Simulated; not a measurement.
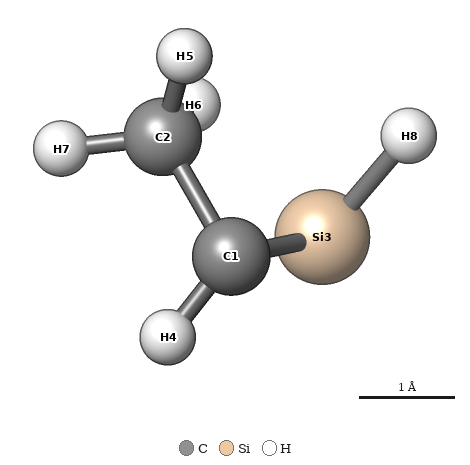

Fig. 1: The input geometry (ball-and-stick view, seen at a tilt; atoms are numbered from 1 in the order of the input). Bond lengths as drawn: C–C 1.53 Å, C–H 1.09 to 1.15 Å, C–Si 1.90 Å and H–Si 1.53 Å.

## Geometry relaxation of C2H5Si

The run: geometry relaxation of C2H5Si, multiplicity 2. Method and program: wB97X-V/def2-SVP, UKS.

Figures and captions count atoms from 1; the log counts them from 0 in places.

Log:
```
The last accepted step is kept in runs//last_step.txt (removed where the run ends without a failure and the disk answers)
Functional definition: wB97X-V
  name "wB97X-V"
  parameter omega = 0.3/bohr
  parameter cx = 0.167
  parameter cx1 = 0.603
  parameter cx2 = 1.194
  parameter css0 = 0.556
  parameter css1 = -0.257
  parameter cos0 = 1.219
  parameter cos1 = -1.850
  parameter b = 6.0
  parameter c = 0.01
  exchange = spin_sum(e_x_unif_sr(omega)*poly(b97_u_x, 1 - cx, cx1, cx2)) + cx*exact_x_sr(omega) + exact_x_lr(omega)
  correlation = spin_sum(e_c_pw_same_spin*poly(b97_u_same, css0, css1))
      + integral(e_c_pw_opposite_spin*poly(b97_u_opposite, cos0, cos1)) + vv10(b, c)
781 factors; integrals over basis functions are off by at most 2.8e-4 eV
284 factors; integrals over basis functions are off by at most 4.2e-7 eV
mean field evaluation 1: about -10018.1530 eV, gradient 2.7e1 eV
mean field evaluation 2: about -10017.7277 eV, gradient 3.0e1 eV
mean field evaluation 4: about -10022.8708 eV, gradient 1.5e0 eV
mean field evaluation 8: about -10022.9915 eV, gradient 1.9e-1 eV
mean field evaluation 16: about -10022.9941 eV, gradient 1.2e-3 eV
mean field -10022.99411140 eV, -368.3382397646 hartree, gradient 7.5e-5 eV, S^2 0.756573; 0 other end points of the search recorded, 0 dependent functions left out
the calculation of the forces begins
reference -10022.99411003 eV, -368.3382397143 hartree; 16, 15 occupied and 55, 56 virtual orbitals, 781 factors
relax step   1: F+E_penalty+E_count = -10022.99411140 eV  Δ(F+E_penalty+E_count) = +0.000e0 eV  max|allowed force component| = 1.903e0 eV/Å  Δτ_max = 0.0000 Å  (36 SCF iters, accepted)
these checks for a lower state are left out or cut short: starts, cluster_reference, orbital_swaps, neighbouring_geometries, increment
781 factors; integrals over basis functions are off by at most 2.9e-4 eV
284 factors; integrals over basis functions are off by at most 4.3e-7 eV
mean field -10023.29268324 eV, -368.3492120774 hartree, gradient 1.1e-5 eV, S^2 0.764342; 0 other end points of the search recorded, 0 dependent functions left out
[... from here on the field's lines of each further geometry are left out, up to the last ...]
relax step   2: F+E_penalty+E_count = -10023.29268324 eV  Δ(F+E_penalty+E_count) = -2.986e-1 eV  max|allowed force component| = 1.151e0 eV/Å  Δτ_max = 0.1780 Å  (41 SCF iters, accepted)
relax step   3: F+E_penalty+E_count = -10023.45195769 eV  Δ(F+E_penalty+E_count) = -1.593e-1 eV  max|allowed force component| = 1.502e0 eV/Å  Δτ_max = 0.1566 Å  (41 SCF iters, accepted)
relax step   4: F+E_penalty+E_count = -10023.62762712 eV  Δ(F+E_penalty+E_count) = -1.757e-1 eV  max|allowed force component| = 1.602e0 eV/Å  Δτ_max = 0.1596 Å  (41 SCF iters, accepted)
relax step   5: F+E_penalty+E_count = -10023.84892983 eV  Δ(F+E_penalty+E_count) = -2.213e-1 eV  max|allowed force component| = 1.030e0 eV/Å  Δτ_max = 0.1967 Å  (40 SCF iters, accepted)
relax step   6: F+E_penalty+E_count = -10023.97955371 eV  Δ(F+E_penalty+E_count) = -1.306e-1 eV  max|allowed force component| = 7.636e-1 eV/Å  Δτ_max = 0.1925 Å  (43 SCF iters, accepted)
relax step   7: F+E_penalty+E_count = -10024.03813592 eV  Δ(F+E_penalty+E_count) = -5.858e-2 eV  max|allowed force component| = 3.654e-1 eV/Å  Δτ_max = 0.2000 Å  (42 SCF iters, accepted)
relax step   8: F+E_penalty+E_count = -10024.05065228 eV  Δ(F+E_penalty+E_count) = -1.252e-2 eV  max|allowed force component| = 3.062e-1 eV/Å  Δτ_max = 0.1320 Å  (44 SCF iters, accepted)
relax step   9: F+E_penalty+E_count = -10024.05856012 eV  Δ(F+E_penalty+E_count) = -7.908e-3 eV  max|allowed force component| = 1.210e-1 eV/Å  Δτ_max = 0.0462 Å  (42 SCF iters, accepted)
relax step  10: F+E_penalty+E_count = -10024.05660231 eV  Δ(F+E_penalty+E_count) = +1.958e-3 eV  max|allowed force component| = 1.419e-1 eV/Å  Δτ_max = 0.0822 Å  (40 SCF iters, rejected (line search))
relax step  11: F+E_penalty+E_count = -10024.06154075 eV  Δ(F+E_penalty+E_count) = -2.981e-3 eV  max|allowed force component| = 3.795e-2 eV/Å  Δτ_max = 0.0400 Å  (38 SCF iters, accepted)
relax step  12: F+E_penalty+E_count = -10024.05830824 eV  Δ(F+E_penalty+E_count) = +3.233e-3 eV  max|allowed force component| = 1.689e-1 eV/Å  Δτ_max = 0.0674 Å  (40 SCF iters, rejected (line search))
relax step  13: F+E_penalty+E_count = -10024.06250081 eV  Δ(F+E_penalty+E_count) = -9.601e-4 eV  max|allowed force component| = 1.753e-2 eV/Å  Δτ_max = 0.0335 Å  (38 SCF iters, accepted)
relax step  14: F+E_penalty+E_count = -10024.06197884 eV  Δ(F+E_penalty+E_count) = +5.220e-4 eV  max|allowed force component| = 7.261e-2 eV/Å  Δτ_max = 0.0499 Å  (38 SCF iters, rejected (line search))
the calculation of the forces begins
reference -10024.06279811 eV, -368.3775132769 hartree; 16, 15 occupied and 55, 56 virtual orbitals, 782 factors
relax step  15: F+E_penalty+E_count = -10024.06279944 eV  Δ(F+E_penalty+E_count) = -2.986e-4 eV  max|allowed force component| = 5.451e-3 eV/Å  Δτ_max = 0.0243 Å  (38 SCF iters, accepted)
782 factors; integrals over basis functions are off by at most 3.8e-4 eV
284 factors; integrals over basis functions are off by at most 4.6e-7 eV
mean field evaluation 128: about -10024.0626 eV, gradient 4.7e-2 eV
```

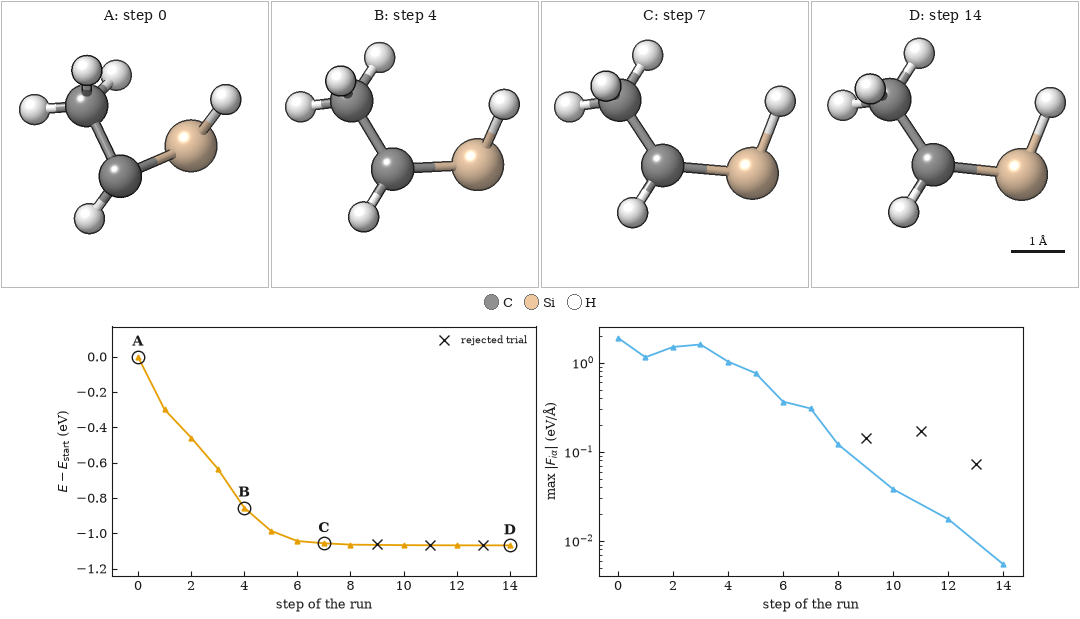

Fig. 2: Frames of the relaxation (ball-and-stick view, seen on its broad side) above the curves, on which the letters mark them (the first geometry is step 0 here and step 1 in the log).

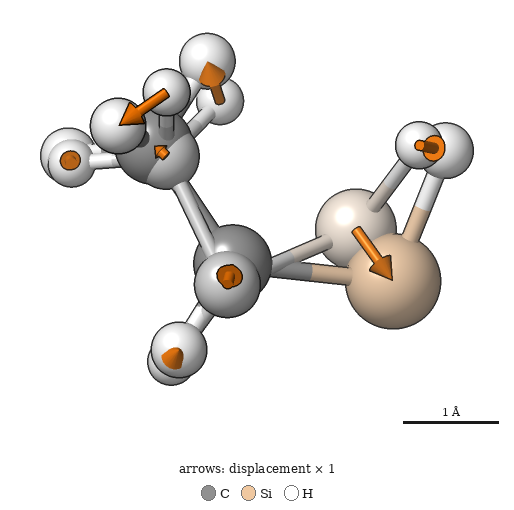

Fig. 3: Start (faint) and end (solid) with the displacements as orange arrows, at true length (ball-and-stick view, seen on its broad side). The two geometries are laid on each other by the best rigid fit. Over 14 geometry steps the energy falls by 1.069 eV. The largest force component goes from 1.9 to 0.0055 eV/Å. The line search rejected the trial steps at points 9, 11, 13 (counted from 0) and went back. Si3 moves most after the best rigid fit: 0.70 Å. By element the largest moves are Si 0.70 Å, H 0.63 Å, C 0.42 Å. Distances before and after: C1–Si3 1.900 → 1.818 Å, C2–H6 1.146 → 1.102 Å, C1–C2 1.532 → 1.499 Å, C2–H5 1.089 → 1.108 Å. Among the angles that change: C2–C1–Si3 84.0° → 126.5°, Si3–C1–H4 111.4° → 118.8°, H6–C2–H7 101.8° → 108.7°. (Atoms are counted from 1 in the order of the input.)

```
mean field -10024.06279944 eV, -368.3775133256 hartree, gradient 2.5e-5 eV, S^2 0.836477; 3 other end points of the search recorded, 0 dependent functions left out
the calculation of the forces begins
reference -10024.06279811 eV, -368.3775132769 hartree; 16, 15 occupied and 55, 56 virtual orbitals, 782 factors
Total energy: -10024.06279811 eV, -368.3775132769 hartree
Atom 0 at     0.064466    -0.716845    -0.154910 Å, force     0.005359     0.001843     0.004976 eV/Å
Atom 1 at     0.926614    -0.357202     1.017865 Å, force     0.001853     0.003038    -0.000232 eV/Å
Atom 2 at    -1.583493    -1.481193    -0.092312 Å, force    -0.001921    -0.003073    -0.002982 eV/Å
Atom 3 at     0.588583    -0.664356    -1.123353 Å, force    -0.002237    -0.000099    -0.002379 eV/Å
Atom 4 at     1.240650     0.701109     0.928646 Å, force     0.000480    -0.005451     0.001757 eV/Å
Atom 5 at     0.406953    -0.473356     1.982316 Å, force     0.001164     0.002123    -0.002018 eV/Å
Atom 6 at     1.859132    -0.950692     1.043256 Å, force    -0.004620     0.001423    -0.000335 eV/Å
Atom 7 at    -2.122405    -0.792463     1.158691 Å, force    -0.000079     0.000196     0.001212 eV/Å
Dipole moment:     0.304813     0.184590     0.067915 e Å
```

Trajectory as extended XYZ (Å, eV, eV/Å), 13 of the 15 frames kept, from step=1 to step=15:
```
8
Properties=species:S:1:pos:R:3:forces:R:3 step=1 energy=-10022.99411
C     0.0976   -0.4363   -0.4602   -0.2692  -1.9030   1.2793
C     0.7899   -0.3575    0.9041   -0.1522   0.0913  -0.3346
Si   -1.1690   -1.5057    0.4676   -0.2499   0.7691  -0.5920
H     0.6942   -1.0344   -1.1504    0.3315   0.6244  -0.8766
H     0.7504    0.6459    1.3250    0.0583   0.4439   0.1990
H     0.2847   -1.0109    1.6986    0.0350   0.1951   0.1250
H     1.8075   -0.7475    0.9085    0.3705  -0.0697   0.0203
H    -1.8748   -0.2886    1.0670   -0.1241  -0.1509   0.1796
8
Properties=species:S:1:pos:R:3:forces:R:3 step=2 energy=-10023.29268
C     0.1157   -0.5428   -0.4375    0.2183  -1.1511   0.2422
C     0.8128   -0.3705    0.9118   -0.2172  -0.0943   0.1170
Si   -1.2394   -1.4974    0.4531    0.0968   0.1349  -0.5791
H     0.7649   -0.9307   -1.2767   -0.7045   0.6627   0.5810
H     0.8074    0.6747    1.2623    0.1050   0.0860  -0.0532
H     0.2633   -0.9370    1.7491    0.2518   0.2733  -0.1617
H     1.8260   -0.7938    0.9564    0.0804   0.0236   0.0013
H    -1.9701   -0.3374    1.1418    0.1693   0.0648  -0.1476
8
Properties=species:S:1:pos:R:3:forces:R:3 step=3 energy=-10023.45196
C     0.0844   -0.6353   -0.3581    1.2335  -0.5883  -1.0158
C     0.8380   -0.3852    0.9462   -0.4049   0.1391   0.5349
Si   -1.2861   -1.5636    0.4075   -0.4087  -0.0945  -0.3520
H     0.6940   -0.8001   -1.3259   -0.9703   0.4026   1.5020
H     0.8908    0.6976    1.2061    0.1149  -0.2571  -0.1526
H     0.2879   -0.8571    1.8383    0.4060   0.3701  -0.5007
H     1.8453   -0.8340    0.9901   -0.0443   0.0630  -0.1033
H    -1.9738   -0.3573    1.0559    0.0738  -0.0348   0.0875
8
Properties=species:S:1:pos:R:3:forces:R:3 step=5 energy=-10023.84893
C     0.0802   -0.8017   -0.2176    0.8980   0.6617  -0.3074
C     0.8906   -0.3820    1.0044   -0.2231   0.1347   0.2797
Si   -1.4961   -1.6087    0.1370   -0.4372   0.1525  -0.2886
H     0.5923   -0.6568   -1.2213   -0.4703  -0.4022   1.0301
H     1.0476    0.7285    1.0767   -0.1214  -0.5226  -0.2054
H     0.4052   -0.7042    1.9675    0.2271   0.2653  -0.5781
H     1.8906   -0.8505    0.9939    0.0411   0.0512  -0.0347
H    -2.0299   -0.4597    1.0197    0.0858  -0.3405   0.1044
8
Properties=species:S:1:pos:R:3:forces:R:3 step=6 energy=-10023.97955
C     0.0747   -0.7858   -0.1716   -0.2582  -0.0212   0.2342
C     0.9156   -0.3694    1.0212   -0.2418   0.0778  -0.1092
Si   -1.6143   -1.5659   -0.0088    0.7636   0.4679  -0.2466
H     0.5962   -0.6859   -1.1459   -0.1189  -0.1739   0.2132
H     1.1018    0.7357    1.0258   -0.1274  -0.4217  -0.0738
H     0.4385   -0.6393    1.9868    0.0971   0.1580  -0.2232
H     1.9088   -0.8520    0.9883    0.0265   0.0223   0.0054
H    -2.0408   -0.5726    1.0643   -0.1409  -0.1091   0.2001
8
Properties=species:S:1:pos:R:3:forces:R:3 step=7 energy=-10024.03814
C     0.0757   -0.7696   -0.1566   -0.0973   0.0816  -0.3375
C     0.8976   -0.3686    1.0123    0.3654   0.0014   0.3192
Si   -1.6349   -1.4193   -0.1269    0.0284  -0.0319   0.1317
H     0.6415   -0.7358   -1.1033   -0.1058  -0.0239  -0.0400
H     1.1084    0.7211    0.9535   -0.0231  -0.0947   0.0058
H     0.4219   -0.5658    1.9850   -0.1232   0.0538  -0.0027
H     1.8817   -0.8697    1.0087    0.0773   0.0302  -0.0035
H    -2.0114   -0.7274    1.1875   -0.1216  -0.0165  -0.0729
8
Properties=species:S:1:pos:R:3:forces:R:3 step=8 energy=-10024.05065
C     0.0797   -0.7436   -0.1622   -0.3062  -0.1536   0.1354
C     0.9260   -0.3717    1.0135    0.0722   0.0734   0.0643
Si   -1.5949   -1.4764   -0.0734    0.0642   0.2714   0.1654
H     0.6191   -0.7256   -1.1174    0.0331  -0.0099  -0.1752
H     1.1279    0.7172    0.9800    0.0160   0.0139   0.0057
H     0.4382   -0.5846    1.9770   -0.0141   0.0202   0.0404
H     1.9136   -0.8663    0.9961   -0.0099  -0.0219   0.0000
H    -2.1292   -0.6840    1.1466    0.1446  -0.1935  -0.2361
8
Properties=species:S:1:pos:R:3:forces:R:3 step=9 energy=-10024.05856
C     0.0754   -0.7476   -0.1573   -0.0825   0.0087  -0.0083
C     0.9249   -0.3690    1.0171    0.0512   0.0547   0.0508
Si   -1.6057   -1.4567   -0.0964    0.0461   0.0818   0.1082
H     0.6117   -0.7187   -1.1209   -0.0319  -0.0072   0.0166
H     1.1511    0.7164    0.9638   -0.0083  -0.0582  -0.0162
H     0.4309   -0.5507    1.9861    0.0003  -0.0001  -0.0398
H     1.9031   -0.8837    1.0105   -0.0218  -0.0097   0.0098
H    -2.1109   -0.7251    1.1574    0.0469  -0.0700  -0.1210
8
Properties=species:S:1:pos:R:3:forces:R:3 step=10 energy=-10024.05660 accepted=F
C     0.0627   -0.7155   -0.1491   -0.0431  -0.0987  -0.0893
C     0.9310   -0.3560    1.0173   -0.0973   0.0148   0.0588
Si   -1.5680   -1.5185   -0.0656    0.0022   0.1419   0.0022
H     0.5777   -0.6655   -1.1224    0.0219  -0.0013  -0.0049
H     1.2322    0.7058    0.9559    0.0056   0.0593  -0.0444
H     0.4157   -0.5002    1.9804    0.0464   0.0031   0.0318
H     1.8676   -0.9395    1.0191    0.0480  -0.0355   0.0358
H    -2.1385   -0.7456    1.1247    0.0164  -0.0835   0.0099
8
Properties=species:S:1:pos:R:3:forces:R:3 step=11 energy=-10024.06154
C     0.0687   -0.7304   -0.1549   -0.0043  -0.0267  -0.0379
C     0.9265   -0.3627    1.0177    0.0101   0.0213   0.0314
Si   -1.5942   -1.4680   -0.0917    0.0264   0.0166   0.0106
H     0.5996   -0.7006   -1.1215   -0.0166   0.0163   0.0200
H     1.1893    0.7124    0.9525    0.0003  -0.0277  -0.0093
H     0.4208   -0.5207    1.9845    0.0113   0.0070  -0.0197
H     1.8857   -0.9124    1.0211   -0.0189   0.0011   0.0073
H    -2.1159   -0.7525    1.1525   -0.0082  -0.0079  -0.0024
8
Properties=species:S:1:pos:R:3:forces:R:3 step=13 energy=-10024.06250
C     0.0669   -0.7233   -0.1550   -0.0119  -0.0009   0.0008
C     0.9268   -0.3598    1.0180    0.0089   0.0088   0.0012
Si   -1.5858   -1.4777   -0.0892    0.0071  -0.0050  -0.0175
H     0.5912   -0.6774   -1.1236    0.0051   0.0018   0.0012
H     1.2191    0.7060    0.9388    0.0019  -0.0142  -0.0020
H     0.4120   -0.4938    1.9830    0.0062   0.0036  -0.0055
H     1.8706   -0.9354    1.0343   -0.0106   0.0040   0.0053
H    -2.1203   -0.7736    1.1540   -0.0068   0.0019   0.0165
8
Properties=species:S:1:pos:R:3:forces:R:3 step=14 energy=-10024.06198 accepted=F
C     0.0610   -0.7105   -0.1548    0.0726   0.0220   0.0025
C     0.9261   -0.3541    1.0167   -0.0265  -0.0321   0.0183
Si   -1.5878   -1.4731   -0.1032   -0.0189  -0.0260   0.0320
H     0.5922   -0.6578   -1.1194   -0.0354   0.0054  -0.0229
H     1.2604    0.6958    0.9161    0.0030   0.0275   0.0014
H     0.4028   -0.4515    1.9804   -0.0149   0.0050   0.0173
H     1.8476   -0.9632    1.0534    0.0138  -0.0144  -0.0167
H    -2.1217   -0.8205    1.1710    0.0063   0.0126  -0.0320
8
Properties=species:S:1:pos:R:3:forces:R:3 step=15 energy=-10024.06280
C     0.0645   -0.7168   -0.1549    0.0054   0.0018   0.0050
C     0.9266   -0.3572    1.0179    0.0019   0.0030  -0.0002
Si   -1.5835   -1.4812   -0.0923   -0.0019  -0.0031  -0.0030
H     0.5886   -0.6644   -1.1234   -0.0022  -0.0001  -0.0024
H     1.2407    0.7011    0.9286    0.0005  -0.0055   0.0018
H     0.4070   -0.4734    1.9823    0.0012   0.0021  -0.0020
H     1.8591   -0.9507    1.0433   -0.0046   0.0014  -0.0003
H    -2.1224   -0.7925    1.1587   -0.0001   0.0002   0.0012
```

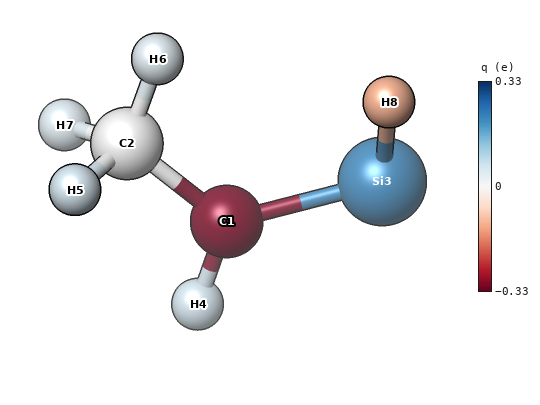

Fig. 4: Mulliken charges, as the colour of each atom (ball-and-stick view, seen at a tilt; atoms are numbered from 1 in the order of the input). By element: C −0.31 to 0.00, Si +0.22 and H −0.11 to +0.07 e.

This output came from the following input.

Input file:
```yaml
crystal:
  periodic: [false, false, false]
  atoms:
    - {symbol: C, position_ang: [0.097600, -0.436300, -0.460200]}
    - {symbol: C, position_ang: [0.789900, -0.357500, 0.904100]}
    - {symbol: Si, position_ang: [-1.169000, -1.505700, 0.467600]}
    - {symbol: H, position_ang: [0.694200, -1.034400, -1.150400]}
    - {symbol: H, position_ang: [0.750400, 0.645900, 1.325000]}
    - {symbol: H, position_ang: [0.284700, -1.010900, 1.698600]}
    - {symbol: H, position_ang: [1.807500, -0.747500, 0.908500]}
    - {symbol: H, position_ang: [-1.874800, -0.288600, 1.067000]}
basis:
  gaussian:
    orbitals: def2-SVP
magnetization:
  spin_polarized: true
  initial_magnetization: 1
hamiltonian:
  xc: {name: wB97X-V}
relax: {}
```

Run as:
```bash
dft run input.yaml --threads 1 --pin off --max-ram 3480MiB --events-out events.jsonl --progress --plain --runs-dir runs
```

Summary:

```tsv
quantity	value
outcome	converged
total energy	−368.377513 hartree
basis functions	71
largest force	0.008 eV/Å
⟨S²⟩	0.836
SCF solution under orbital rotations	stable
dipole moment	1.74 D
hardware	1 thread of Arm Neoverse V2, 24 GiB of memory available, shared host
wall time	2.3 min
peak memory	0.27 GiB
```

Remarks:

⟨S²⟩ is 0.84 against 0.75 for a pure state: the solution is spin-contaminated.
